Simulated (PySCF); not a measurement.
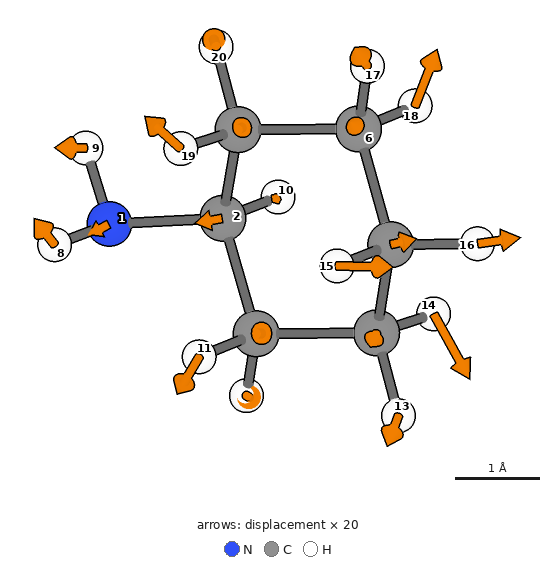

A relaxation of C6H13N. The starting structure is drawn; orange arrows show the displacements, 20 times their true length. The two geometries are superimposed by the best rigid fit.

Style: ball-and-stick. Shown at a tilt.

The start comes from GFN2-xTB.

All numbers below come from PySCF, PBE0-D3(BJ)/def2-SVP geometry optimisation, gas phase. 

### Atoms of which element are displaced furthest, and by how much?

Hydrogen: up to 0.046 Å, against 0.020 Å for carbon.

### What did the optimiser do to the structure, and how much energy did it gain?

An H atom moves most after the best rigid fit: 0.046 Å. By element the largest moves are H 0.046 Å, C 0.020 Å, N 0.015 Å. Among the contacts that change: C–H 1.093 → 1.105 Å, H–N 1.016 → 1.020 Å, C–N 1.455 → 1.451 Å. Over 3 geometry steps the energy falls by 4.87 kJ/mol. Largest force component: 0.79 eV/Å at the start, 0.0071 eV/Å at the end. The run took about 40 core-seconds on a shared host.
